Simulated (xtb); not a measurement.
**CH7BrOSi2 (SMILES [SiH3]CO[SiH2]Br) at GFN1-xTB**

Aim: the vertical singlet–triplet gap of CH7BrOSi2 at GFN1-xTB, from 2 runs. 

Program for the calculation: xtb 6.7.1.

18 further runs of the same task are left out: 18 set aside as unsound or not needed.

### 1 The structure to begin with

CH7BrOSi2: 12 atoms, total charge 0, spin state singlet. As SMILES, `[SiH3]CO[SiH2]Br`. The shape is that of a GFN2-xTB optimisation. This is one conformer, not always the lowest.

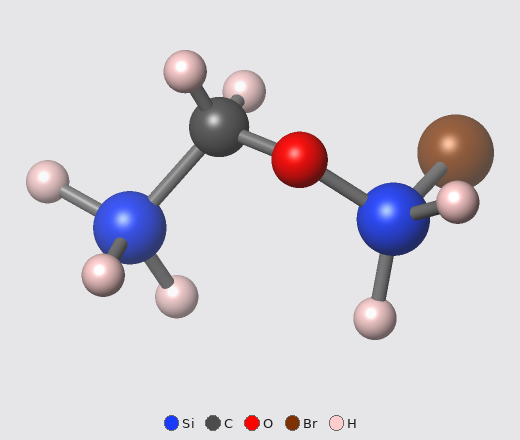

Viewed from a chosen angle; silicon blue, carbon dark grey, oxygen red, bromine brown, hydrogen pink.

### 2 Energy and forces at GFN1-xTB

The input, struc.xyz:

```xyz
12
CH7BrOSi2
Si    -0.546690    -0.218440     1.758060
C      0.652100     0.650830     0.548050
O      0.967060    -0.142570    -0.573560
Si     0.138680    -0.509120    -1.892780
Br    -0.716310     1.345530    -2.749340
H     -0.686910     0.670730     2.907230
H      0.031170    -1.512150     2.120390
H     -1.830550    -0.415520     1.082300
H      0.236120     1.605750     0.205050
H      1.604200     0.873240     1.038520
H      1.173960    -0.992670    -2.776420
H     -1.022830    -1.355620    -1.667510
```

Launch:

```sh
xtb struc.xyz --grad -u 0 --gfn 1 -P 1 > out.txt
```

The program printed:

```text
* xtb version 6.7.1
[...]
          :  # basis functions                  52          :
[...]
          :  # electrons                        32          :
[...]
          :  Hamiltonian                  GFN1-xTB          :
[...]
          :  net charge                          0          :
          :  unpaired electrons                  0          :
[...]
   *** convergence criteria satisfied after 12 iterations ***
[...]
         ::                     SUMMARY                     ::
         :::::::::::::::::::::::::::::::::::::::::::::::::::::
         :: total energy             -18.310671210679 Eh    ::
         :: gradient norm              0.043483360404 Eh/a0 ::
         :: HOMO-LUMO gap              5.883506035862 eV    ::
         ::.................................................::
         :: SCC energy               -18.440960690651 Eh    ::
         :: -> electrostatic           0.034852686967 Eh    ::
         :: repulsion energy           0.135411457435 Eh    ::
         :: dispersion energy         -0.005121977362 Eh    ::
         :: halogen bond corr.        -0.000000000102 Eh    ::
         :: add. restraining           0.000000000000 Eh    ::
         :: total charge               0.000000000000 e     ::
         :::::::::::::::::::::::::::::::::::::::::::::::::::::
[...]
        16        2.0000           -0.4244520             -11.5499 (HOMO)
        17                         -0.2082372              -5.6664 (LUMO)
[...]
     #   Z sym  total        # sym  WBO       # sym  WBO       # sym  WBO
 ---------------------------------------------------------------------------
     1  14 Si   4.025 --     2 C    1.021     7 H    0.933     6 H    0.932
                             8 H    0.931
     2   6 C    3.843 --     1 Si   1.021    10 H    0.932     9 H    0.930
                             3 O    0.875
     3   8 O    2.371 --     4 Si   1.372     2 C    0.875
     4  14 Si   4.648 --     3 O    1.372     5 Br   1.351    11 H    0.934
                            12 H    0.928
     5  35 Br   1.423 --     4 Si   1.351
     6   1 H    0.989 --     1 Si   0.932
     7   1 H    0.990 --     1 Si   0.933
     8   1 H    0.991 --     1 Si   0.931
     9   1 H    1.010 --     2 C    0.930
    10   1 H    1.011 --     2 C    0.932
[...]
          | TOTAL ENERGY              -18.310671210679 Eh   |
          | GRADIENT NORM               0.043483360404 Eh/α |
          | HOMO-LUMO GAP               5.883506035862 eV   |
           -------------------------------------------------
[...]
```

Standard error:

```text
normal termination of xtb
```

Run time: 0.092 s. Hardware: 1 thread of Intel Xeon Platinum 8259CL at 2.50GHz (Skylake/Cascade Lake), shared host.

### 3 The triplet

The input, detailed.inp:

```
$chrg 0
$spin 2
$end
```

The input, coord:

```
$coord angs
    -0.5466900    -0.2184400     1.7580600  Si
     0.6521000     0.6508300     0.5480500  C
     0.9670600    -0.1425700    -0.5735600  O
     0.1386800    -0.5091200    -1.8927800  Si
    -0.7163100     1.3455300    -2.7493400  Br
    -0.6869100     0.6707300     2.9072300  H
     0.0311700    -1.5121500     2.1203900  H
    -1.8305500    -0.4155200     1.0823000  H
     0.2361200     1.6057500     0.2050500  H
     1.6042000     0.8732400     1.0385200  H
     1.1739600    -0.9926700    -2.7764200  H
    -1.0228300    -1.3556200    -1.6675100  H
$end
```

Launch:

```sh
xtb coord --grad --gfn 1 --input detailed.inp --json --parallel 1 > coord.out
```

The program printed:

```text
* xtb version 6.7.1
[...]
          :  # basis functions                  52          :
[...]
          :  # electrons                        32          :
[...]
          :  Hamiltonian                  GFN1-xTB          :
[...]
          :  net charge                          0          :
          :  unpaired electrons                  2          :
[...]
   *** convergence criteria satisfied after 24 iterations ***
[...]
         ::                     SUMMARY                     ::
         :::::::::::::::::::::::::::::::::::::::::::::::::::::
         :: total energy             -18.075665522980 Eh    ::
         :: gradient norm              0.104333091294 Eh/a0 ::
         :: HOMO-LUMO gap              0.099244185485 eV    ::
         ::.................................................::
         :: SCC energy               -18.205955002952 Eh    ::
         :: -> electrostatic           0.027650958960 Eh    ::
         :: repulsion energy           0.135411457435 Eh    ::
         :: dispersion energy         -0.005121977362 Eh    ::
         :: halogen bond corr.        -0.000000000102 Eh    ::
         :: add. restraining           0.000000000000 Eh    ::
         :: total charge               0.000000000465 e     ::
         :::::::::::::::::::::::::::::::::::::::::::::::::::::
[...]
        17        0.8721           -0.1894876              -5.1562 (HOMO)
        18        0.1279           -0.1858405              -5.0570 (LUMO)
[...]
     #   Z sym  total        # sym  WBO       # sym  WBO       # sym  WBO
 ---------------------------------------------------------------------------
     1  14 Si   3.906 --     6 H    0.921     7 H    0.919     8 H    0.909
                             2 C    0.651     4 Si   0.145     9 H    0.102
     2   6 C    3.710 --     3 O    0.973     9 H    0.921    10 H    0.919
                             1 Si   0.651
     3   8 O    2.416 --     4 Si   1.283     2 C    0.973
     4  14 Si   4.617 --     5 Br   1.327     3 O    1.283    11 H    0.886
                            12 H    0.854     1 Si   0.145
     5  35 Br   1.569 --     4 Si   1.327
     6   1 H    0.984 --     1 Si   0.921
     7   1 H    0.987 --     1 Si   0.919
     8   1 H    0.991 --     1 Si   0.909
     9   1 H    1.086 --     2 C    0.921     1 Si   0.102
    10   1 H    1.078 --     2 C    0.919
[...]
          | TOTAL ENERGY              -18.075665522980 Eh   |
          | GRADIENT NORM               0.104333091294 Eh/α |
          | HOMO-LUMO GAP               0.099244185485 eV   |
           -------------------------------------------------
[...]
```

Standard error:

```text
normal termination of xtb
```

It took 0.11 s on 1 thread of Intel Xeon Platinum 8259CL at 2.50GHz (Skylake/Cascade Lake), shared host.

### 4 What came out

Level: GFN1-xTB.

| quantity | value |
| --- | --- |
| singlet: total energy | -18.31067 Eh |
| singlet: dipole moment | 1.76 D |
| singlet: HOMO energy | -11.55 eV |
| singlet: LUMO energy | -5.67 eV |
| singlet: HOMO–LUMO gap | 5.88 eV |
| singlet: dispersion energy | -13.45 kJ/mol |
| singlet: largest force on an atom | 1.302 eV/Å |
| triplet: total energy | -18.07567 Eh |
| triplet: dipole moment | 2.50 D |
| triplet: HOMO energy (partly filled) | -5.16 eV |
| triplet: LUMO energy | -5.06 eV |
| triplet: dispersion energy | -13.45 kJ/mol |
| triplet: largest force on an atom | 3.233 eV/Å |
| vertical energy of the triplet above the singlet | 6.395 eV |

What this shows: The method runs without spin polarisation, so open shells lack the exchange term that lowers high spin: such gaps come out too high and can have the wrong sign. The largest force (singlet) is 1.30 eV/Å: the shape isn't a stationary point for this species at this level. At this shape the triplet lies 6.39 eV (617 kJ/mol) above the singlet. Mulliken charges (singlet) run from -0.40 on O3 to +0.37 on Si4. Mulliken charges (triplet) run from -0.36 on O3 to +0.34 on Si4.
